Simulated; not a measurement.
HfSeS (1T monolayer (Janus)), computed twice by G0W0.

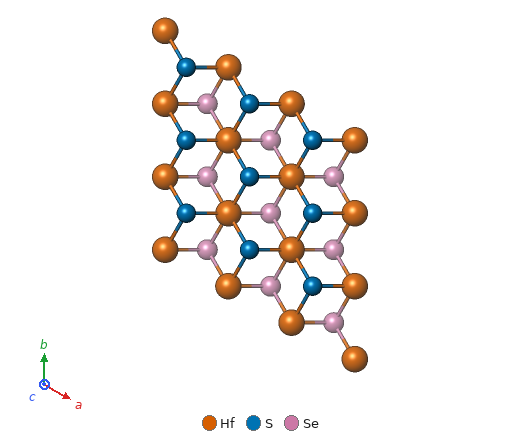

The structure (hafnium orange, sulfur blue, selenium pink). 3×3×1 cells are drawn. Some periodic images of atoms are drawn too.

The cell holds 3 atoms: 1 Hf, 1 S and 1 Se. Cell: a = 3.718 Å, b = 3.718 Å, c = 29.200 Å, α = 90.0°, β = 90.0°, γ = 120.0°. Vacuum lies along c.

```xyz
3
Lattice="3.7179 0.0000 0.0000 -1.8590 3.2198 0.0000 0.0000 0.0000 29.2000" Properties=species:S:1:pos:R:3
Hf    0.0000    0.0000   14.7178
S     0.0000    2.1465   16.1049
Se    1.8590    1.0733   13.0951
```

The structure was relaxed with PBE. The runs that relaxed it are not among those shown. Spin-orbit coupling is left out unless a run names it.

The first (start PBE, 3×3×1 mesh, 314 empty bands, screening to 54 eV, PAW set soft_1 files; 4 threads of Arm Neoverse V2, shared host) gave, on its mesh: starting gap 0.94 eV, G0W0 gap 1.55 eV, mean of 1 + 4πα/V (set by the cell height) 4.62, 36 s.

The second changes mesh from 3×3×1 to 6×6×1 and frequency model from contour deformation to plasmon pole. What does it give?

It gave: starting gap 0.85 eV, G0W0 gap 1.82 eV, mean of 1 + 4πα/V (set by the cell height) 2.98, 2.3 min. The G0W0 gap moves by +0.27 eV, −0.08 eV from the start and +0.36 eV from the correction. Σc changes by −0.57 eV at the valence top and +0.57 eV at the conduction bottom, and Σx − Vxc between them by −0.78 eV.

Limits: not at the basis limit; coarse mesh for a sheet; no spin-orbit coupling.

[Paths, hosts, dates, memory and timing lines, banners, echoed tables and standing remarks are left out of the program output.]

[Logs are printed without paths, hosts, clocks, repeated set-up lines and the standing remarks that a program may print on its own settings, such as how far it seeks lower states.]

[Runs of the session that timed out or met a known fault of the program may be left out.]

[Cells called generated may have been cut or substituted from an entry of the Crystallography Open Database or the Materials Project.]

[Hosts, paths, dates, database ids (printed as entryN), source tags and the programs' standing remarks are cut or masked in the printed files.]
